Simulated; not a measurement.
# BH6NOSi: what the fields show

The calculation's input:

```
crystal:
  periodic: [false, false, false]
  atoms:
    - { symbol: "N", position_ang: [-1.4549, 0.9823, -0.4343] }
    - { symbol: B, position_ang: [-0.1203, 0.9667, 0.1759] }
    - { symbol: O, position_ang: [0.146, -0.0122, 1.2046] }
    - { symbol: Si, position_ang: [0.9078, -1.3665, 0.3944] }
    - { symbol: H, position_ang: [-1.3755, 0.9145, -1.4953] }
    - { symbol: H, position_ang: [-1.873, 2.0055, -0.2799] }
    - { symbol: H, position_ang: [0.7327, 1.7611, -0.1352] }
    - { symbol: H, position_ang: [1.1995, -2.4024, 1.3753] }
    - { symbol: H, position_ang: [-0.1464, -1.9026, -0.5111] }
    - { symbol: H, position_ang: [2.0671, -0.9976, -0.2915] }
basis:
  gaussian: { orbitals: "6-31G*" }
hamiltonian:
  xc: pbe0
  dispersion: d4
relax:
  f_tol: 0.015
  max_steps: 40
output:
  orbitals: {}
```

Command:

```sh
dft run input.yaml --threads 1 --pin off --max-ram 2048MiB --backend cpu --events-out ev --progress --plain --runs-dir out
```

The fields are those of the relaxed geometry.

These are results of RKS PBE0-D4/6-31G*, not measurements.

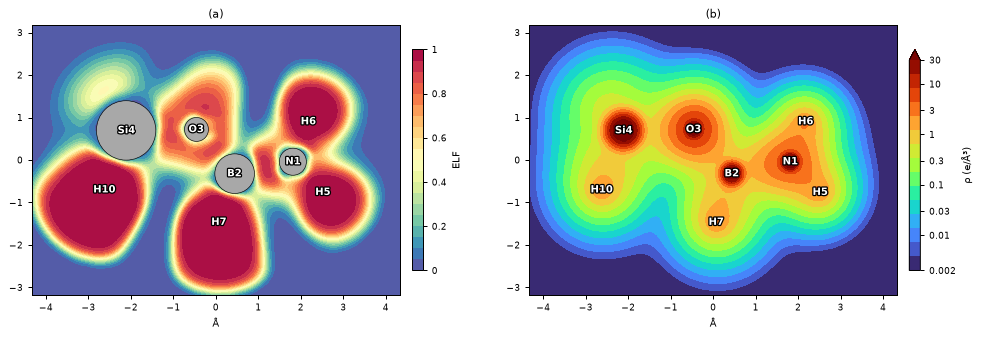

Figure 1. (a) electron localisation function; (b) total electron density on the plane of atoms B2, N1 and H5. Grey discs cover the atomic cores in the ELF map.

Question: Describe what can be read from this map.

Answer:
- The section cuts through N, B, O, Si and H sites.
- B–O (1.38 Å): ρ is about 2 e/Å³ halfway; the ELF peaks at about 0.90 between the atoms, as expected for a shared but strongly polarised pair.
- B–N (1.40 Å): the density is about 1.9 e/Å³ at the midpoint; the ELF peaks at about 0.90 between the atoms, as expected for a polar covalent bond.
- Si–O (1.66 Å): the density is about 1.1 e/Å³ at the midpoint; the ELF peaks at about 0.85 between the atoms, as expected for a polar covalent bond.
- N–H (1.01 Å): ρ is about 2.8 e/Å³ halfway; the ELF climbs to about 1 towards the hydrogen, as it does in any bond to H (an ordinary covalent bond to hydrogen).
- B–H (1.20 Å): ρ at the midpoint is about 1.2 e/Å³; the ELF climbs to about 1 towards the hydrogen (a covalent bond by its length).
- The ELF also peaks beside O3, away from the bonds: lone-pair regions.

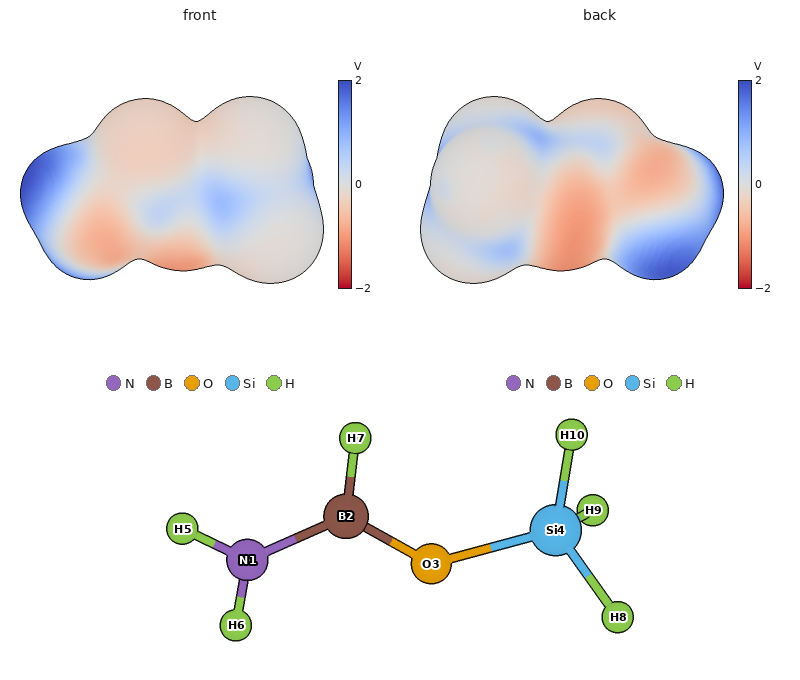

Figure 2. The molecular electrostatic potential painted on the density surface at 0.002 e/bohr³, seen from the front and from behind; red is negative and blue positive. The bare structure is drawn below in the same view.

Question: Where is the surface potential most negative and most positive?

Answer: The most negative region (about −1.0 V) lies over O3, the most positive (about +1.9 V) over H5. O3 is a likely acceptor of a hydrogen bond.

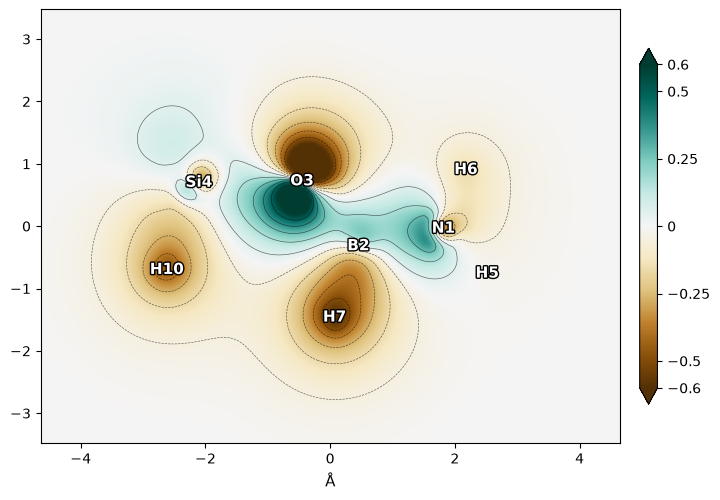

Figure 3. The HOMO−1 on the plane of atoms O3, B2 and H7 (values in Å⁻³ᐟ²; the overall sign is arbitrary).

Question: Describe this orbital and give its energy.

Answer: It lies mainly on O3 (about 40 %), H7 (about 15 %), B2 (about 15 %), Si4 (about 10 %) and H10 (about 10 %). Its energy is −8.54 eV.

Cost: the PBE0-D4/6-31G* relaxation behind this (10 atoms in its input) took 1.8 min of wall time on one thread (processor not recorded). The program was a development build.
